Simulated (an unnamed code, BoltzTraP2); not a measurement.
## BeAs2C (invented, chalcopyrite type): deformation potentials from strained cells

Wanted: volume and shear deformation potentials of BeAs2C (invented, chalcopyrite type), with elastic constants from the same runs. The cell was relaxed beforehand at this level; its volume lies 2.3 % over that of the starting entry.

Method: DFT PBEsol, scalar-relativistic, plane waves, PAW, in the unnamed code.

## 1. The structure

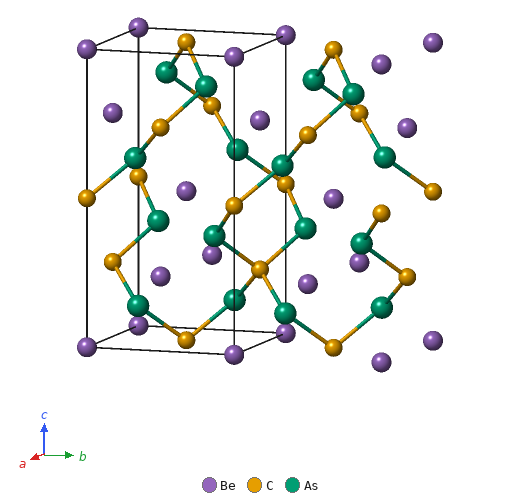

The cell as given, slightly off an axis (beryllium purple, carbon orange, arsenic teal). 1×2×1 cells are drawn. This picture shows the conventional cell, with its axes. Some periodic images of atoms are drawn too.

## 2. Tight relaxation

The runs that follow take small differences, which need a base closer to rest than an ordinary relaxation gives.

Input file input.yaml:

```yaml
crystal:
  lattice:
    - [-2.4483902362, 2.4483902362, 4.7281816171]
    - [2.4483902362, -2.4483902362, 4.7281816171]
    - [2.4483902362, 2.4483902362, -4.7281816171]
  atoms:
    - { symbol: Be, position: [0.0, 0.0, 0.0] }
    - { symbol: Be, position: [0.75, 0.25, 0.5] }
    - { symbol: C, position: [0.5, 0.5, 0.0] }
    - { symbol: C, position: [0.25, 0.75, 0.5] }
    - { symbol: As, position: [0.375, 0.847062013, -0.027937987] }
    - { symbol: As, position: [0.875, 0.402937987, 0.027937987] }
    - { symbol: As, position: [0.152937987, 0.125, 0.527937987] }
    - { symbol: As, position: [0.597062013, 0.625, 0.472062013] }
kpoints:
  mp_grid: { grid: [8, 8, 8] }
hamiltonian:
  xc: pbesol
scf:
  occupations: { method: fixed }
output:
  forces: true
  stress: true
  eigenvalues: true
relax:
  adjacent_minimum: "off"
  f_tol: 0.001
  max_steps: 60
  cell: { stress_tol: 0.01 }
```

The run is started by

```console
$ dft run input.yaml --threads 4 --pin off --max-ram 9216MiB --backend cpu --events-out ev --progress --plain --runs-dir out
```

Numbers of over 12 decimals in the logs are rounded to 6 here.

The program printed:

```text
Engine: dft, x86_64-unknown-linux-gnu
Pseudopotentials: kind: paw
Pseudopotential: Be, paw, valence charge 2, recommended cutoff 420 eV (normal), Be.paw
Pseudopotential: C, paw, valence charge 4, recommended cutoff 420 eV (normal), C.paw
Pseudopotential: As, paw, valence charge 15, recommended cutoff 420 eV (normal), As.paw
Functional definition: PBEsol
  exchange = pbesol_x
[...]
- [2.448265, 2.448265, -4.728460]
  atoms:
    - { symbol: Be, position: [0, 0, 0] }
    - { symbol: Be, position: [0.75, 0.25, 0.5] }
    - { symbol: C, position: [0.5, 0.5, 0] }
    - { symbol: C, position: [0.25, 0.75, 0.5] }
    - { symbol: As, position: [0.375000, 0.847117, -0.027883] }
    - { symbol: As, position: [0.875000, 0.402883, 0.027883] }
    - { symbol: As, position: [0.152883, 0.125000, 0.527883] }
    - { symbol: As, position: [0.597117, 0.625, 0.472117] }
[key lines of the parts left out:]
SCF converged after 4 iterations
Free energy (F): -19923.464181 eV
Fermi energy:    10.089534 eV
P = ⅓ Tr σ = -0.0000 GPa (-0.000 kbar)
```

Run time: 24 s. Hardware: 4 threads of Intel Xeon Platinum 8259CL at 2.50GHz (Skylake/Cascade Lake), shared host; peak memory 0.65 GiB; 93 s of CPU time.

Little changed from the start: no atom moved by 0.005 Å and no cell edge by 0.1 %.

This step gave:

```
free energy                         : -19923.4642 eV
pressure                            : -1.47e-5 GPa
energy per atom                     : -2490.4330 eV
volume per atom                     : 14.17 Å³
VBM k                               : 0, 0, 0
CBM k                               : -0.5, -0.5, -0.5
gap on the ground-state mesh        : 0.9698 eV
direct gap on the ground-state mesh : 1.138 eV
```

## 3. Curvature at the band edges

The curvature is taken from levels at small steps around each extremum, in 13 directions and at two step lengths.

Input file input.yaml:

```yaml
crystal:
  lattice:
    - [-2.4482652861, 2.4482652861, 4.7284604227]
    - [2.4482652861, -2.4482652861, 4.7284604227]
    - [2.4482652861, 2.4482652861, -4.7284604227]
  atoms:
    - { symbol: Be, position: [0.0, 0.0, 0.0] }
    - { symbol: Be, position: [0.75, 0.25, 0.5] }
    - { symbol: C, position: [0.5, 0.5, 0.0] }
    - { symbol: C, position: [0.25, 0.75, 0.5] }
    - { symbol: As, position: [0.375, 0.8471171974, -0.0278828026] }
    - { symbol: As, position: [0.875, 0.4028828026, 0.0278828026] }
    - { symbol: As, position: [0.1528828026, 0.125, 0.5278828026] }
    - { symbol: As, position: [0.5971171974, 0.625, 0.4721171974] }
kpoints:
  mp_grid: { grid: [8, 8, 8] }
hamiltonian:
  xc: pbesol
scf:
  occupations: { method: gaussian, width: 0.01 }
  n_extra_bands: 14
output:
  eigenvalues: true
  eigenstates:
    kpoints:
      - [-0.5, -0.5, -0.5]
      - [-0.503117228, -0.496882772, -0.496882772]
      - [-0.496882772, -0.503117228, -0.496882772]
      - [-0.493979537, -0.493979537, -0.506020463]
      - [-0.5, -0.5, -0.495591574]
      - [-0.504408426, -0.495591574, -0.5]
      - [-0.497947103, -0.493538677, -0.502052897]
      - [-0.506461323, -0.502052897, -0.493538677]
      [... 204 more points cut here ...]
checkpoint:
  read: start.run
  write: ck
  compress: false
  write_wavefunctions: false
  write_every: 100000
```

The program printed:

```text
Warning: checkpoint.read: basis.xc_grid differs: saved 2, current 1 (points along each axis for each point of the dense box; where the key is left out runs that use forces, runs that use the stress, dielectric runs by a finite field, finite-displacement phonons, runs of phonons.displacement_patterns under a GGA or a meta-GGA, phonons by method: dfpt, dielectric runs by the response, runs on support functions, runs on [...]
[...]
--- Band table (eV; the first three rows and the last of 59) ---
  k-point 0: bands = [... 32 lower, 6.8467, 10.0088, 10.0088, 10.0895, 11.2278, 11.9720, 12.8605, 13.2000, ... 10 higher]
  k-point 1: bands = [... 32 lower, 7.0359, 9.0271, 9.5743, 9.9260, 11.5764, 12.7494, 13.0098, 13.3246, ... 10 higher]
  k-point 2: bands = [... 32 lower, 7.2066, 8.0363, 8.6859, 9.7275, 11.9124, 12.8840, 13.5046, 13.6743, ... 10 higher]
  k-point 58: bands = [... 32 lower, 7.3695, 7.3695, 8.6721, 8.6721, 11.0593, 11.0593, 11.9508, 11.9508, ... 10 higher]
[key lines of the parts left out:]
SCF converged after 7 iterations
Free energy (F): -19923.464141 eV
Fermi energy:    10.574407 eV
```

Wall time 26 s (4 threads); peak memory 0.91 GiB.

This step gave:

```
free energy                     : -19923.4641 eV
gap                             : 0.9698 eV
least direct gap at the extrema : 1.138 eV
```

Principal masses from central differences at 0.008 and 0.03 1/Å; none where several bands meet, where no mass tensor could be fitted or where the gap at the point is too small for a parabola; none for the valence maximum, since another band lies close below it and the curvature changes within a few kT or between the two step lengths. Band extrema:

```csv
band,point,k1,k2,k3,valleys in the zone,degeneracy,E - E_VBM (eV),direct gap there (eV),m1 (m_e),m2 (m_e),m3 (m_e),DOS mass of one valley (m_e),conductivity mass (m_e),non-parabolicity (1/eV)
conduction,M,-0.5,-0.5,-0.5,1,2,0.9698,2.387,-,-,-,-,-,-
conduction,Γ,0,0,0,1,1,1.138,1.138,0.284,0.284,0.88,0.414,0.367,-
conduction,X,0,0,-0.5,2,2,1.649,2.42,-,-,-,-,-,-
valence,Γ,0,0,0,1,1,0,1.138,-,-,-,-,-,-
```

The refined gap is 0.970 eV, within a few meV of the value on the ground-state mesh.

## 4. Strained cell: uniform, +0.5 %

Uniform scaling of the cell gives the volume potentials and the stiffness against it.

The cell differs from the one that the last finished run ended in (a 5.861 → 5.890 Å, b 5.861 → 5.890 Å, c 5.861 → 5.890 Å).

Input file input.yaml:

```yaml
crystal:
  lattice:
    - [-2.4605066125, 2.4605066125, 4.7521027248]
    - [2.4605066125, -2.4605066125, 4.7521027248]
    - [2.4605066125, 2.4605066125, -4.7521027248]
  atoms:
    - { symbol: Be, position: [0.0, 0.0, 0.0] }
    - { symbol: Be, position: [0.75, 0.25, 0.5] }
    - { symbol: C, position: [0.5, 0.5, 0.0] }
    - { symbol: C, position: [0.25, 0.75, 0.5] }
    - { symbol: As, position: [0.375, 0.8471171974, -0.0278828026] }
    - { symbol: As, position: [0.875, 0.4028828026, 0.0278828026] }
    - { symbol: As, position: [0.1528828026, 0.125, 0.5278828026] }
    - { symbol: As, position: [0.5971171974, 0.625, 0.4721171974] }
kpoints:
  mp_grid: { grid: [6, 6, 6] }
hamiltonian:
  xc: pbesol
scf:
  occupations: { method: gaussian, width: 0.01 }
  n_extra_bands: 10
output:
  forces: true
  stress: true
  eigenvalues: true
  eigenstates:
    kpoints:
      - [0.5, 0.5, 0.5]
      - [0.0, 0.0, 0.0]
      - [0.5, 0.5, 0.0]
      - [0.0, 0.0, 0.5]
      - [0.0, 0.0, 0.0]
  write_potential: true
  volumetric_format: npy
relax:
  adjacent_minimum: "off"
  f_tol: 0.002
  max_steps: 30
```

The program printed:

```text
[...]
atoms:
    - { symbol: Be, position: [0, 0, 0] }
    - { symbol: Be, position: [0.75, 0.250000, 0.500000] }
    - { symbol: C, position: [0.5, 0.5, 0] }
    - { symbol: C, position: [0.250000, 0.75, 0.500000] }
    - { symbol: As, position: [0.375000, 0.846603, -0.028397] }
    - { symbol: As, position: [0.875, 0.403397, 0.028397] }
    - { symbol: As, position: [0.153397, 0.125000, 0.528397] }
    - { symbol: As, position: [0.596603, 0.625, 0.471603] }
[key lines of the parts left out:]
SCF converged after 5 iterations
Free energy (F): -19923.454853 eV
Fermi energy:    10.363155 eV
P = ⅓ Tr σ = -1.6541 GPa (-16.541 kbar)
```

Wall time 12 s (4 threads); peak memory 0.57 GiB; 44 s of CPU time.

No atom moved by 0.005 Å in the relaxation.

From the run's Fermi level; bands 1 to 36 are filled. Levels at the listed points:

| k1 | k2 | k3 | band 34 (eV) | band 35 (eV) | band 36 (eV) | band 37 (eV) | band 38 (eV) | band 39 (eV) |
| --- | --- | --- | --- | --- | --- | --- | --- | --- |
| 0.5 | 0.5 | 0.5 | -3.201 | -1.879 | -1.879 | 0.4899 | 0.4899 | 1.37 |
| 0 | 0 | 0 | -0.5737 | -0.5737 | -0.4899 | 0.6546 | 1.396 | 2.156 |
| 0.5 | 0.5 | 0 | -2.029 | -1.254 | -1.254 | 1.106 | 1.106 | 3.46 |
| 0 | 0 | 0.5 | -2.029 | -1.254 | -1.254 | 1.106 | 1.106 | 3.46 |
| 0 | 0 | 0 | -0.5737 | -0.5737 | -0.4899 | 0.6546 | 1.396 | 2.156 |

The pressure is -1.65 GPa.

## 5. Strained cell: uniform, -0.5 %

The same strain reversed: the difference of the two runs gives the linear term.

The cell differs from the one that the last finished run ended in (a 5.890 → 5.831 Å, b 5.890 → 5.831 Å, c 5.890 → 5.831 Å).

Changes to input.yaml since step 4:

```diff
@@ -2,5 +2,5 @@
   lattice:
-    - [-2.4605066125, 2.4605066125, 4.7521027248]
-    - [2.4605066125, -2.4605066125, 4.7521027248]
-    - [2.4605066125, 2.4605066125, -4.7521027248]
+    - [-2.4360239596, 2.4360239596, 4.7048181205]
+    - [2.4360239596, -2.4360239596, 4.7048181205]
+    - [2.4360239596, 2.4360239596, -4.7048181205]
   atoms:
```

The program printed:

```text
[...]
Crystal: 8 atoms, lattice volume = 111.678 Å³
Basis set: ecut = 420 eV, 2163 PW (Γ), exchange–correlation on 80×80×80 points (8 copies of the dense FFT grid, shifted against one another)
Bands: 46, of which v1, the nominal top of the filled ones, is band 36 counted from 1 (35 counted from 0)
Symmetry: 8 space group operations
[...]
atoms:
    - { symbol: Be, position: [0, 0, 0] }
    - { symbol: Be, position: [0.75, 0.25, 0.5] }
    - { symbol: C, position: [0.5, 0.5, 0] }
    - { symbol: C, position: [0.25, 0.75, 0.5] }
    - { symbol: As, position: [0.375, 0.847630, -0.027370] }
    - { symbol: As, position: [0.875000, 0.402370, 0.027370] }
    - { symbol: As, position: [0.152370, 0.125000, 0.527370] }
    - { symbol: As, position: [0.597630, 0.625, 0.472630] }
[key lines of the parts left out:]
SCF converged after 5 iterations
Free energy (F): -19923.454583 eV
Fermi energy:    10.789550 eV
P = ⅓ Tr σ = 1.7667 GPa (17.667 kbar)
```

Wall time 11 s (4 threads); peak memory 0.56 GiB.

Hardly anything moved in the relaxation; the energy changed by under 0.2 meV an atom.

From the run's Fermi level; bands 1 to 36 are filled. Levels at the listed points:

```csv
k1,k2,k3,band 34 (eV),band 35 (eV),band 36 (eV),band 37 (eV),band 38 (eV),band 39 (eV)
0.5,0.5,0.5,-3.208,-1.925,-1.925,0.4797,0.4797,1.383
0,0,0,-0.557,-0.557,-0.4797,0.6522,1.399,2.418
0.5,0.5,0,-2.059,-1.256,-1.256,1.224,1.224,3.594
0,0,0.5,-2.059,-1.256,-1.256,1.224,1.224,3.594
0,0,0,-0.557,-0.557,-0.4797,0.6522,1.399,2.418
```

The pressure is 1.77 GPa.

## 6. Strained cell: along x, +0.5 %

A stretch along x gives the potentials and stresses for that axis.

The cell differs from the one that the last finished run ended in (a 5.831 → 5.866 Å, b 5.831 → 5.866 Å, c 5.831 → 5.866 Å, α 130.6 → 130.4°).

Changes to input.yaml since step 5:

```diff
@@ -2,5 +2,5 @@
   lattice:
-    - [-2.4360239596, 2.4360239596, 4.7048181205]
-    - [2.4360239596, -2.4360239596, 4.7048181205]
-    - [2.4360239596, 2.4360239596, -4.7048181205]
+    - [-2.4605066125, 2.4482652861, 4.7284604227]
+    - [2.4605066125, -2.4482652861, 4.7284604227]
+    - [2.4605066125, 2.4482652861, -4.7284604227]
   atoms:
```

The program printed:

```text
[...]
Crystal: 8 atoms, lattice volume = 113.936 Å³
Basis set: ecut = 420 eV, 2227 PW (Γ), exchange–correlation on 80×80×80 points (8 copies of the dense FFT grid, shifted against one another)
Bands: 46, of which v1, the nominal top of the filled ones, is band 36 counted from 1 (35 counted from 0)
Symmetry: 4 space group operations
[...]
atoms:
    - { symbol: Be, position: [0.000180297, 0.000180297, 0] }
    - { symbol: Be, position: [0.749820, 0.249820, 0.500000] }
    - { symbol: C, position: [0.499999, 0.499999, 0] }
    - { symbol: C, position: [0.250001, 0.750001, 0.5] }
    - { symbol: As, position: [0.375000, 0.846557, -0.028443] }
    - { symbol: As, position: [0.875000, 0.403443, 0.028443] }
    - { symbol: As, position: [0.152857, 0.125000, 0.527857] }
    - { symbol: As, position: [0.597143, 0.625000, 0.472143] }
[key lines of the parts left out:]
SCF converged after 3 iterations
Free energy (F): -19923.461994 eV
Fermi energy:    10.507486 eV
P = ⅓ Tr σ = -0.5584 GPa (-5.584 kbar)
```

Wall time 19 s (4 threads); peak memory 0.59 GiB.

Hardly anything moved in the relaxation; the energy changed by under 0.2 meV an atom.

From the run's Fermi level; bands 1 to 36 are filled. Levels at the listed points:

```csv
k1,k2,k3,band 34 (eV),band 35 (eV),band 36 (eV),band 37 (eV),band 38 (eV),band 39 (eV)
0.5,0.5,0.5,-3.193,-1.917,-1.885,0.4777,0.4861,1.354
0,0,0,-0.6042,-0.5535,-0.4777,0.6342,1.38,2.251
0.5,0.5,0,-2.047,-1.262,-1.251,1.137,1.144,3.483
0,0,0.5,-2.047,-1.262,-1.251,1.137,1.144,3.483
0,0,0,-0.6042,-0.5535,-0.4777,0.6342,1.38,2.251
```

## 7. Strained cell: along x, -0.5 %

The same strain reversed: the difference of the two runs gives the linear term.

The cell differs from the one that the last finished run ended in (α 130.4 → 130.8°, γ 72.6 → 72.3°; other edges change by under 0.2 %).

Changes to input.yaml since step 6:

```diff
@@ -2,5 +2,5 @@
   lattice:
-    - [-2.4605066125, 2.4482652861, 4.7284604227]
-    - [2.4605066125, -2.4482652861, 4.7284604227]
-    - [2.4605066125, 2.4482652861, -4.7284604227]
+    - [-2.4360239596, 2.4482652861, 4.7284604227]
+    - [2.4360239596, -2.4482652861, 4.7284604227]
+    - [2.4360239596, 2.4482652861, -4.7284604227]
   atoms:
```

The program printed:

```text
[...]
Crystal: 8 atoms, lattice volume = 112.803 Å³
Basis set: ecut = 420 eV, 2179 PW (Γ), exchange–correlation on 80×80×80 points (8 copies of the dense FFT grid, shifted against one another)
Bands: 46, of which v1, the nominal top of the filled ones, is band 36 counted from 1 (35 counted from 0)
Symmetry: 4 space group operations
[...]
atoms:
    - { symbol: Be, position: [-0.000180123, -0.000180123, 0] }
    - { symbol: Be, position: [0.750180, 0.250180, 0.5] }
    - { symbol: C, position: [0.500003, 0.500003, 0] }
    - { symbol: C, position: [0.249997, 0.749997, 0.5] }
    - { symbol: As, position: [0.375, 0.847670, -0.027330] }
    - { symbol: As, position: [0.875, 0.402330, 0.027330] }
    - { symbol: As, position: [0.152913, 0.125000, 0.527913] }
    - { symbol: As, position: [0.597087, 0.625, 0.472087] }
[key lines of the parts left out:]
SCF converged after 3 iterations
Free energy (F): -19923.462001 eV
Fermi energy:    10.637803 eV
P = ⅓ Tr σ = 0.5718 GPa (5.718 kbar)
```

Run time: 19 s. Hardware: 4 threads; peak memory 0.6 GiB; 72 s of CPU time.

No atom moved by 0.005 Å in the relaxation.

From the run's Fermi level; bands 1 to 36 are filled. Levels at the listed points:

```csv
k1,k2,k3,band 34 (eV),band 35 (eV),band 36 (eV),band 37 (eV),band 38 (eV),band 39 (eV)
0.5,0.5,0.5,-3.2,-1.914,-1.883,0.4876,0.4968,1.353
0,0,0,-0.5733,-0.5224,-0.4876,0.6772,1.419,2.325
0.5,0.5,0,-2.028,-1.255,-1.244,1.188,1.196,3.556
0,0,0.5,-2.028,-1.255,-1.244,1.188,1.196,3.556
0,0,0,-0.5733,-0.5224,-0.4876,0.6772,1.419,2.325
```

## 8. Strained cell: along z, +0.5 %

A stretch along z gives the potentials and stresses for that axis.

The cell differs from the one that the last finished run ended in (a 5.855 → 5.880 Å, b 5.855 → 5.880 Å, c 5.855 → 5.880 Å, β 130.6 → 130.8°).

Changes to input.yaml since step 7:

```diff
@@ -2,5 +2,5 @@
   lattice:
-    - [-2.4360239596, 2.4482652861, 4.7284604227]
-    - [2.4360239596, -2.4482652861, 4.7284604227]
-    - [2.4360239596, 2.4482652861, -4.7284604227]
+    - [-2.4482652861, 2.4482652861, 4.7521027248]
+    - [2.4482652861, -2.4482652861, 4.7521027248]
+    - [2.4482652861, 2.4482652861, -4.7521027248]
   atoms:
```

The program printed:

```text
[...]
Crystal: 8 atoms, lattice volume = 113.936 Å³
Basis set: ecut = 420 eV, 2195 PW (Γ), exchange–correlation on 80×80×80 points (8 copies of the dense FFT grid, shifted against one another)
Bands: 46, of which v1, the nominal top of the filled ones, is band 36 counted from 1 (35 counted from 0)
Symmetry: 8 space group operations
[...]
atoms:
    - { symbol: Be, position: [0.0, 0.0, 0.0] }
    - { symbol: Be, position: [0.75, 0.25, 0.5] }
    - { symbol: C, position: [0.5, 0.5, 0.0] }
    - { symbol: C, position: [0.25, 0.75, 0.5] }
    - { symbol: As, position: [0.375000, 0.847117, -0.027883] }
    - { symbol: As, position: [0.875, 0.4028828026, 0.027883] }
    - { symbol: As, position: [0.152883, 0.125000, 0.5278828026] }
    - { symbol: As, position: [0.5971171974, 0.625, 0.4721171974] }
[key lines of the parts left out:]
SCF converged after 2 iterations
Free energy (F): -19923.461931 eV
Fermi energy:    10.491990 eV
P = ⅓ Tr σ = -0.5718 GPa (-5.718 kbar)
```

The job ended after 7 s (4 threads; peak memory 0.56 GiB).

From the run's Fermi level; bands 1 to 36 are filled. Levels at the listed points:

```
 k1   k2   k3  band 34 (eV)  band 35 (eV)  band 36 (eV)  band 37 (eV)  band 38 (eV)  band 39 (eV)
0.5  0.5  0.5        -3.208        -1.876        -1.876           0.5           0.5         1.369
  0    0    0       -0.5429       -0.5429          -0.5        0.6972         1.435         2.229
0.5  0.5    0         -2.01        -1.247        -1.247         1.156         1.156         3.533
  0    0  0.5         -2.01        -1.247        -1.247         1.156         1.156         3.533
  0    0    0       -0.5429       -0.5429          -0.5        0.6972         1.435         2.229
```

(Continued in part 2 of 2.)

[Launcher and loader lines and one remark on files are left out of these logs.]

[Logs are printed without paths, hosts, clocks, repeated set-up lines and the standing remarks that a program may print on its own settings, such as how far it seeks lower states.]

[Hosts, paths, dates, database ids (printed as entryN), source tags and the programs' standing remarks are cut or masked in the printed files.]
